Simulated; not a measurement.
# Run report: CmSi2, density-of-states calculation

- system: CmSi2 (P1, 6 atoms in the cell)
- method: DFT with r2SCAN, PAW plane waves, spin-polarised

The structure is a deliberately distorted cell. Figures and captions count atoms from 1; the log counts them from 0 in places.

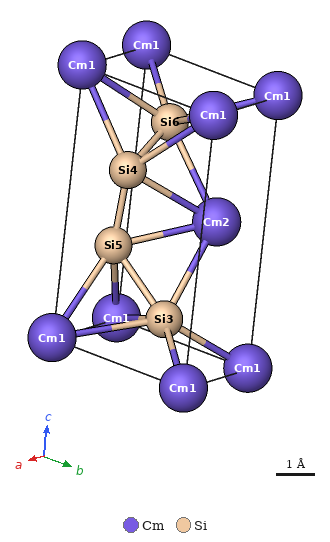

Fig. 1: The input geometry (ball-and-stick view of the cell of the calculation, set on other vectors, seen slightly off an axis; atoms are numbered from 1 in the order of the input).

Input file:
```yaml
crystal:
  lattice:
    - [-0.010094, 4.010001, -0.035459]
    - [4.049127, -0.010094, -0.014154]
    - [2.044017, 2.061333, -6.884098]
  atoms:
    - { symbol: Cm, position: [0.024922, 0.999509, 0.007985], spin: 7.0 }
    - { symbol: Cm, position: [0.752599, 0.251935, 0.517916], spin: 7.0 }
    - { symbol: Si, position: [0.421918, 0.45137, 0.152063] }
    - { symbol: Si, position: [0.170511, 0.6687, 0.669658] }
    - { symbol: Si, position: [0.306248, 0.856432, 0.357626] }
    - { symbol: Si, position: [0.58787, 0.58525, 0.8284] }
kpoints:
  mp_grid: { grid: [5, 5, 3], shift: [0.5, 0.0, 0.5] }
magnetization:
  spin_polarized: true
scf:
  occupations: { method: gaussian, width: 0.0243 }
  lower_state_search: "off"
  max_iter: 200
hamiltonian:
  pseudopotentials: { kind: paw }
  xc: r2scan
basis:
  ecutwfc: 500
  fft_grid_basis: typed
output:
  forces: true
  stress: true
  eigenvalues: true
  populations: true
  elf: true
  write_potential: true
  volumetric_format: npy
  dos:
    e_range: [-12, 8]
    de: 0.05
    projected: { site_lists: { Cm: [Cm], Si: [Si] } }
  write_density: true
checkpoint:
  read: saved_state
```

Machine: 1 thread of Arm Neoverse V1, 24 GiB of memory available, shared host.

Run as:
```bash
dft run input.yaml --threads 1 --pin off --max-ram 2560MiB --backend cpu --events-out ev --progress --plain --runs-dir out
```

Log:
```
Cm: projections on atomic orbitals take those of the free atom [Xe 4f14 5d10] 5f7 6s2 6p6 6d1 7s2, of charge +0.00 (hamiltonian.pseudopotentials.projection_atoms); the dataset's partial waves leave at most 1.5e-4 of an orbital's norm unspanned inside its sphere
Engine: dft, aarch64-unknown-linux-gnu
Pseudopotentials: kind: paw
Pseudopotential: Cm, paw, valence charge 18, recommended cutoff 500 eV (meta_gga), Cm.paw
Pseudopotential: Si, paw, valence charge 4, recommended cutoff 500 eV (meta_gga), Si.paw
Functional definition: r2SCAN
  parameter k0 = 0.174
  parameter k1 = 0.065
  parameter a1 = 4.9479
  exchange = r2scan_x(k0 = k0, k1 = k1, a1 = a1)
  correlation = r2scan_c
Crystal: 6 atoms, lattice volume = 111.363 Å³
Basis set: ecut = 500 eV, 2847 PW (Γ), exchange–correlation on 120×120×240 points (64 copies of the dense FFT grid, shifted against one another)
Bands: 40, of which v1, the nominal top of the filled ones, is band 26 counted from 1 (25 counted from 0)
Symmetry: 1 space group operations
Space group: P1 (ITA 1), of the structure as read, at distance tolerance 4.8e-5 Å
Magnetic group: BNS 1.1 (UNI 1), of the structure as read, at distance tolerance 4.8e-5 Å
k-points: 38 of 75 (time reversal used)
Non-local potential: Cm, projectors of the file, l = 0: 3, l = 1: 2, l = 2: 2, l = 3: 3
Non-local potential: Si, projectors of the file, l = 0: 2, l = 1: 2, l = 2: 2
PAW form: soft (Blöchl's): semilocal exchange-correlation on the pseudo side does not see the compensation charge
PAW frozen core: Cm, regenerated for the run's functional (the file was generated under x = pbe(κ = 0.804, μ = 0.2195149727645171), c = pbe(β = 0.06672455060314922))
PAW frozen core: Si, regenerated for the run's functional (the file was generated under x = pbe(κ = 0.804, μ = 0.2195149727645171), c = pbe(β = 0.06672455060314922))
PAW one-centre angular grid: Cm, 2702 points (default); XC on 160 Gauss nodes
PAW one-centre angular grid: Si, 302 points (default); XC on 160 Gauss nodes
Initial density: read from a saved state, or passed on in memory by an earlier SCF of this step, an earlier step, the calling program or the single point that the run made first
Starting moments: Σ|m| = 14 μB on 2 of 6 sites; this step starts from the density that it was given
Initial wavefunctions: pseudopotential atomic-orbital guess
Functional: x = r2scan, c = r2scan; τ floored in thin density (d = 2e-4 eV/Å³)
iter 1 solved again at ethr=8.21e-7 eV; its pass at ethr=3.10e-3 eV (dr2=4.27e-4 eV) is discarded
SCF iter   1: F=-34957.638545 eV  HF=-34957.627899 eV  |F-HF|=1.06e-2  |Δ(HF+E_count)|=         —  Δρ=4.73e-4 (↑2.57e-4 ↓4.73e-4)  dr2=1.36e-4  dr2_τ=3.65e-4  dr2_m=8.49e-5  M=13.024 μB ∫|m|=14.227 μB  β_m=0.30  ethr=8.21e-7  ⟨swp⟩=3.0  Hψ=22384  notcnv=0
preconditioner: auto → Kerker (q_TF=auto, 2.403 Å⁻¹)  [metal: Δε(μ)=0.004 eV  Ē_g=11.029 eV  σ=0.024 eV  W_gap=0.10  n_scr=30 (ndim 8)  ℏωp=24.4 eV  f_vac=0.000  D(μ)=4.64/eV (n_scr^D=32)]
spin=Collinear: Kerker preconditioning applied to the charge; magnetization (m = ρ↑ − ρ↓) channel mixes plain (no charge-response kernel on spin).
SCF iter   2: F=-34957.639124 eV  HF=-34957.638168 eV  |F-HF|=9.55e-4  |Δ(HF+E_count)|=   1.03e-2  Δρ=3.53e-4 (↑1.86e-4 ↓3.53e-4)  dr2=7.23e-5  dr2_τ=1.49e-5  dr2_m=4.70e-5  M=13.022 μB ∫|m|=14.226 μB  β_m=0.30  ethr=2.62e-7  ⟨swp⟩=2.0  Hψ=6384  notcnv=0  κ⁻¹=1.0e0(r=1)
SCF iter   3: F=-34957.639191 eV  HF=-34957.638786 eV  |F-HF|=4.05e-4  |Δ(HF+E_count)|=   6.17e-4  Δρ=1.99e-4 (↑1.41e-4 ↓1.99e-4)  dr2=1.50e-5  dr2_τ=5.91e-6  dr2_m=2.65e-5  M=13.022 μB ∫|m|=14.227 μB  β_m=0.30  ethr=1.39e-7  ⟨swp⟩=2.0  Hψ=4666  notcnv=0  κ⁻¹=7.1e-2(r=2)
SCF iter   4: F=-34957.639214 eV  HF=-34957.639011 eV  |F-HF|=2.04e-4  |Δ(HF+E_count)|=   2.25e-4  Δρ=1.35e-4 (↑1.35e-4 ↓1.12e-4)  dr2=1.95e-6  dr2_τ=2.98e-6  dr2_m=1.51e-5  M=13.022 μB ∫|m|=14.227 μB  β_m=1.00  ethr=2.89e-8  ⟨swp⟩=2.0  Hψ=4721  notcnv=0  κ⁻¹=1.2e-2(r=3)
SCF iter   5: F=-34957.639237 eV  HF=-34957.639232 eV  |F-HF|=5.02e-6  |Δ(HF+E_count)|=   2.21e-4  Δρ=2.96e-5 (↑2.96e-5 ↓2.09e-5)  dr2=8.33e-7  dr2_τ=5.73e-8  dr2_m=2.39e-7  M=13.023 μB ∫|m|=14.227 μB  β_m=1.00  ethr=3.75e-9  ⟨swp⟩=3.1  Hψ=5675  notcnv=0  κ⁻¹=2.0e-3(r=4)
SCF iter   6: F=-34957.639238 eV  HF=-34957.639238 eV  |F-HF|=3.31e-7  |Δ(HF+E_count)|=   5.96e-6  Δρ=9.79e-6 (↑9.79e-6 ↓6.23e-6)  dr2=1.91e-7  dr2_τ=1.45e-9  dr2_m=3.43e-8  M=13.023 μB ∫|m|=14.227 μB  β_m=1.00  ethr=1.60e-9  ⟨swp⟩=2.0  Hψ=4913  notcnv=0  κ⁻¹=1.3e-3(r=5)
SCF iter   7: F=-34957.639238 eV  HF=-34957.639238 eV  |F-HF|=7.62e-8  |Δ(HF+E_count)|=   4.74e-7  Δρ=6.71e-6 (↑6.71e-6 ↓4.00e-6)  dr2=8.64e-8  dr2_τ=5.03e-10  dr2_m=1.36e-8  M=13.023 μB ∫|m|=14.227 μB  ethr=1.92e-10  ⟨swp⟩=9.9  Hψ=19727  notcnv=0
SCF 1 converged in 7 iterations: F = -34957.639238 eV  dr2 = 8.64e-8
  greatest PAW one-centre occupation: 0.993 electrons in one spin orbital (limit 2), on the Cm atom at site 1 (counted from 0), in its partial waves of l = 0
this state was not tested for a lower state beside it, because at the end of the SCF the mixer's spin hold still kept the magnetisation out of its history (spin_set_held; see scf.lower_state_search)
SCF converged after 7 iterations
Magnetization: 13.0229 μB (32.5114 up, 19.4886 down)
Absolute magnetization: 14.2268 μB (∫|ρ↑−ρ↓|, with the PAW one-centre terms)
Spin contamination: 0.5846 ħ² per cell (⟨S²⟩ above its minimum at these occupations)
Per-site moments (μB) at R_I (Å): [(6.583180226369353, 1.1888595376590707), (6.581501169963103, 1.203212786839365), (-0.07944774401522785, 0.9172569668545459), (-0.06530523253587157, 0.885378674660534), (-0.06739672759564276, 0.885378674660534), (-0.08014385703996998, 0.9172569668545459)]
Free energy (F): -34957.639238 eV
Harris-Foulkes:  -34957.639238 eV  (|F-HF|=7.62e-8)
Internal energy: -34957.637873 eV  (E = F + TS)
E sigma→0 (E₀):  -34957.638556 eV
Entropy (-TS):   -0.001365 eV (-0.227 meV/atom)
Fermi energy:    14.161584 eV
--- Per-component energies (eV) ---
  E_band       = 109.280921
  E_kinetic    = 892.099715
  E_local      = -3926.651884  (includes V_loc(G=0)·N_el)
  E_nonlocal   = 1657.461214
  E_hartree    = 1525.752165
  E_xc         = -545.401215
  E_vxc        = -628.604160  (∫ρ·V_xc dr)
  E_paw        = -29918.006753  (= ΣΔE_a)
  E_vpaw       = -969.719968  (= ΣTr[D̂ρ^β])
  E_aug_tail   = 0.000018  (compensation charges beyond the density's cutoff)
  E_vtau       = 33.201805  (kinetic-family band-sum trace: ∫τ·v_τ [+ j·A + Jᵃ·Aᵃ] dr)
  E_ewald      = -4644.202736
  E_core_change = 1.311604  (= ΣΔE_core)
  E_smearing   = -0.001365  (= −TS)
  E_closure    = 0.000000  (closes the sum)
  Σ components = -34957.639238   (vs F -34957.639238, Δ=0.00e0)
--- Forces (eV/Å), atoms counted from 1 ---
  atom   1  Cm     0.22590946    -0.84580863     0.02887512
  atom   2  Cm     0.09463545    -0.44891400     0.70719861
  atom   3  Si    -0.13272515     0.50321383    -2.12483368
  atom   4  Si     0.01572972     0.17935239    -1.46246570
  atom   5  Si    -0.31622814     0.47863438     2.76854794
  atom   6  Si     0.11269334     0.13351463     0.08268301
  max |Σ_I F_I| component: 1.47e-5 eV/Å
--- Stress (GPa, compression-positive) ---
        1.577531       0.017226       0.375512
        0.017225       7.447439       0.273940
        0.375513       0.273941      10.924480
  P = ⅓ Tr σ = 6.6498 GPa (66.498 kbar)
--- Band table (eV; the first three rows and the last of 76) ---
  k-point 0 ↑: bands = ["-39.2450", "-39.1948", "-8.8541", "-8.6140", "-8.5834", "-8.5526", "-8.5446", "-8.4674", "1.1293", "3.7602", "5.0107", "8.8979", "9.7827", "9.9549", "10.2464", "10.3019", "10.4335", "10.4707", "10.5619", "10.6132", "10.6199", "10.6367", "10.6931", "10.7626", "10.8079", "10.8673", "10.9331", "11.4586", "11.7968", "11.8287", "12.0334", "12.9345", "14.4716", "14.8121", "15.0148", "15.5444", "15.7469", "15.8030", "16.9215", "17.1487"]
  k-point 1 ↑: bands = ["-39.2447", "-39.1951", "-8.7266", "-8.6580", "-8.6064", "-8.5848", "-8.5273", "-8.5234", "1.7115", "2.3743", "7.0757", "7.7296", "9.1022", "9.9236", "10.4161", "10.4319", "10.4775", "10.4861", "10.5957", "10.6063", "10.6642", "10.6851", "10.7271", "10.7894", "10.8138", "10.8492", "10.8931", "11.1913", "11.3645", "11.6813", "11.8913", "12.8190", "14.3110", "14.6128", "16.0250", "16.3546", "16.4141", "17.0607", "17.2753", "17.5558"]
  k-point 2 ↑: bands = ["-39.2449", "-39.1949", "-8.8203", "-8.6218", "-8.5948", "-8.5443", "-8.5392", "-8.4995", "1.2588", "3.2410", "5.6437", "8.8539", "9.3792", "9.9422", "10.2836", "10.3234", "10.4591", "10.5433", "10.5653", "10.6072", "10.6191", "10.6750", "10.7064", "10.7624", "10.7883", "10.8395", "10.9135", "11.3619", "11.5761", "11.8111", "12.0381", "12.8428", "14.6273", "14.7246", "15.3543", "15.5812", "15.9336", "16.0239", "17.2333", "17.3142"]
  k-point 37 ↓: bands = ["-34.8188", "-34.7812", "-6.0637", "-6.0234", "-5.9849", "-5.9580", "-5.7250", "-5.6212", "3.0130", "3.3862", "5.6283", "6.4901", "9.1668", "9.2809", "10.1713", "10.9149", "11.5525", "11.7572", "14.0727", "14.3888", "15.1581", "15.3187", "15.5954", "15.6822", "15.6972", "15.7471", "15.7606", "15.7793", "15.8815", "15.8920", "15.9264", "15.9462", "16.6453", "16.8994", "17.5070", "17.8830", "18.8950", "19.0496", "19.7220", "20.0215"]
--- Löwdin populations: 6 sites ---
  site symbol       q [e]    m [muB]
     0     Cm     18.0193     6.9050
     1     Cm     18.0440     6.8816
     2     Si      3.9339    -0.1884
     3     Si      3.8835    -0.1614
     4     Si      3.9147    -0.1771
     5     Si      3.8943    -0.1861
  spilling = 0.005966 (of n_electrons = 52.000000)
```

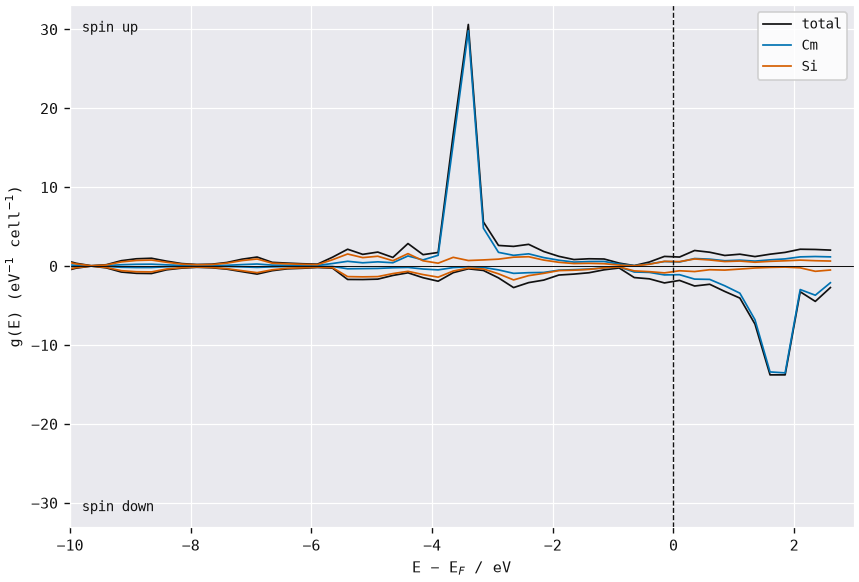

Fig. 2: Density of states (projected on Löwdin-orthogonalised atomic shells), with energies from the Fermi level. There are states at the Fermi level: a metal at this level of theory.

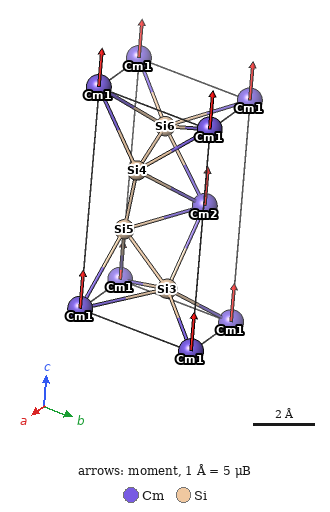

Fig. 3: Magnetic moments of the sites as red arrows (ball-and-stick view of the cell of the calculation, set on other vectors, seen slightly off an axis; atoms are numbered from 1 in the order of the input); small moments hardly show. The run is collinear, so the axis drawn is arbitrary. Site moments: Cm1, Cm2 (6.58 μB); Si3, Si6 (−0.08 μB); Si4, Si5 (−0.07 μB). They are counted near the atoms and needn't add up to the moment of the cell.

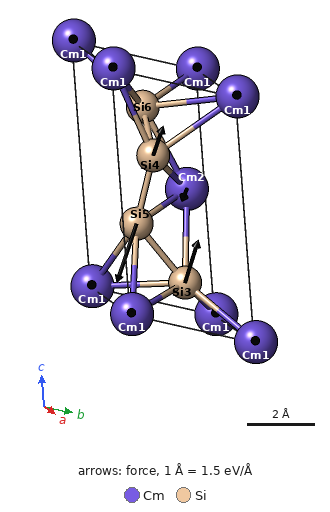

Fig. 4: Forces on the atoms as black arrows (ball-and-stick view of the cell of the calculation, set on other vectors, seen slightly off an axis; atoms are numbered from 1 in the order of the input); the smallest are left out. The largest act on Si5 (2.83 eV/Å); Si3 (2.19 eV/Å); Si4 (1.47 eV/Å); Cm1 (0.88 eV/Å). The geometry is not a stationary point of this energy.

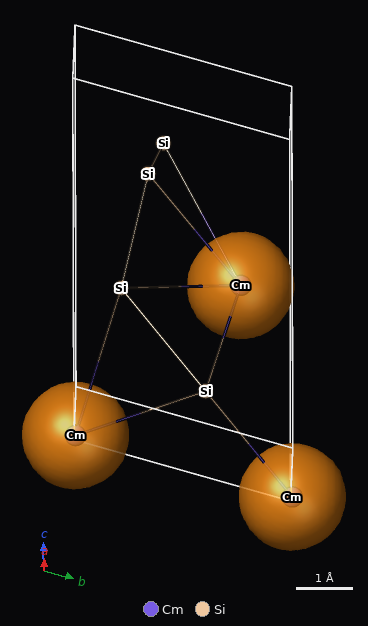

Fig. 5: Isosurface of the spin density (up minus down) at +0.3 e/Å³ (orange), seen at an oblique angle. Sticks mark near contacts. The outline is the cell set on symmetry axes. The cell of the calculation (6 atoms) carries 13.0 μB net. Core electrons are frozen (PAW), so the fields are smoothed inside the atomic spheres.

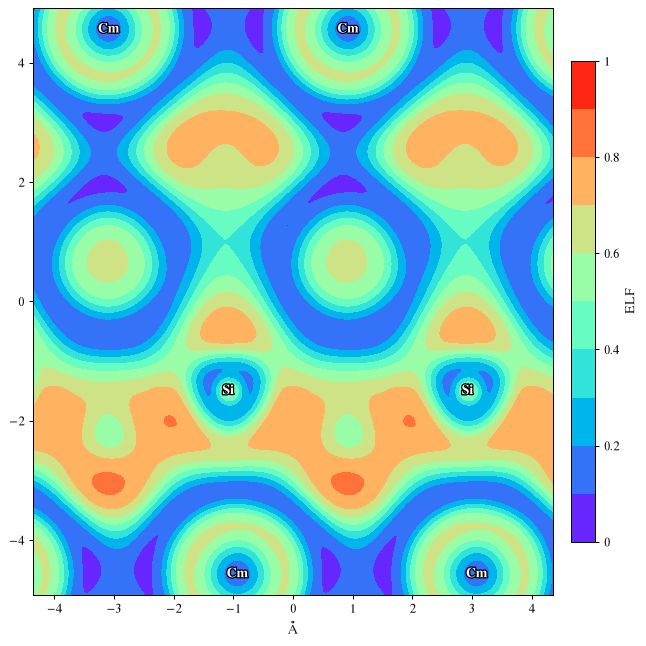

Fig. 6: ELF on the (011) plane of the conventional cell. Atoms in the plane: Cm and Si. The strong features right at Cm lie inside the PAW spheres (semicore, d or f shells) and say nothing about bonding.

Results in brief:

- outcome: converged
- space group (tolerance 0.01 Å): P1 (1)
- electrons treated: 52
- free energy: −34957.6392 eV
- Fermi energy: 14.162 eV
- net moment of the cell: 13.02 μB
- integrated absolute moment: 14.23 μB
- pressure: 6.65 GPa
- electronic character: metal
- largest force (length of the vector): 2.827 eV/Å
- wall time: 2.1 min
- peak memory: 0.71 GiB

Remarks:

The electronic state found may not be the lowest one. The program warns: the state was not tested for a lower one. Spin–orbit coupling is left out, which matters for Cm.
